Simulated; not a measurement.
# The band structure of WTeS

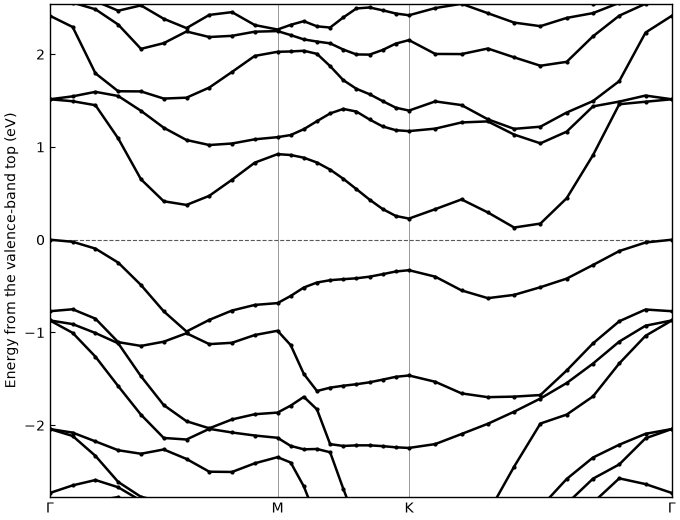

Two layers of WTeS, a = 3.325 Å in the plane. The plot shows bands taken from a PBE calculation by the program (a plane-wave cutoff of 420 eV and 6 × 6 × 1 k-points). Dots are the computed points. Zero is the top of the valence band.

Along this path the valence-band top lies at Γ and the conduction-band bottom between K and Γ (about 40 % of the way from K). The gap between them is 0.13 eV and indirect; the smallest vertical gap is 0.56 eV, at K. Spin–orbit coupling is left out.

```
point  highest filled (eV)  lowest empty (eV)  difference (eV)
    Γ                 0.00               1.51             1.51
    M                −0.68               0.92             1.61
    K                −0.33               0.23             0.56
```

Cost of the run (SCF and bands, PBE, TeWS, 6 atoms, k-mesh 6×6×1, cutoff 420 eV): 11 s of wall time on 4 threads of Arm Neoverse V2, shared host.
